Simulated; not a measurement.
# Composition and structure: amorphous HfO₂–La₂O₃ solids

Five cells of 79 to 91 atoms were melted with the pair potential of Pedone and co-workers (2006) and cooled at 50 K/ps, then relaxed with PBE, cells included. La and Hf took the place of Nd and Zr after the quench. Neighbours are counted within 2.8 Å of Hf and 3.3 Å of La in all cells; bars show the error that counting so few atoms brings.

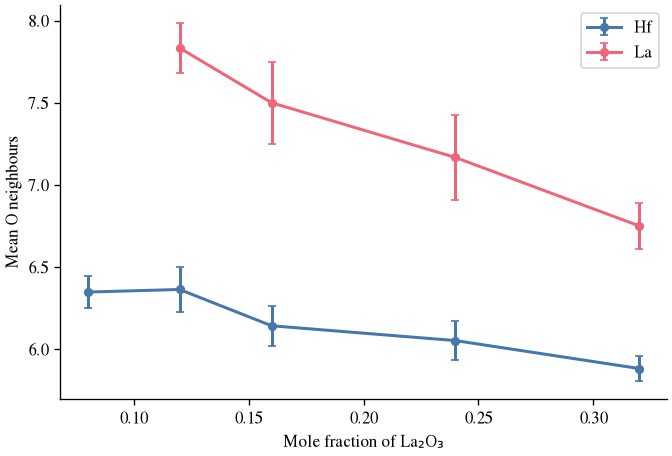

The mean number of O neighbours of a Hf atom falls from 6.35 at a mole fraction of 0.08 to 5.88 at a mole fraction of 0.32. The mean number of O neighbours of a La atom falls from 7.83 at a mole fraction of 0.12 to 6.75 at a mole fraction of 0.32. Cells with fewer than six La atoms have no point for La.

Values given without a source come from calculations.

Wall times of the underlying runs (cell relaxation, PBE, k-mesh 1×1×1, cutoff 420 eV), on shared hosts:

| formula | atoms | hardware | wall time |
| --- | --- | --- | --- |
| La4Hf23O52 | 79 | 4 threads of Arm Neoverse V2 | 7.1 min |
| La6Hf22O53 | 81 | 4 threads of Arm Neoverse V2 | 4.6 min |
| La8Hf21O54 | 83 | 4 threads of Arm Neoverse V1 | 5.8 min |
| La12Hf19O56 | 87 | 4 threads of Arm Neoverse V1 | 9.3 min |
| La16Hf17O58 | 91 | 4 threads of Intel Xeon 6975P-C (Granite Rapids) | 4.3 min |
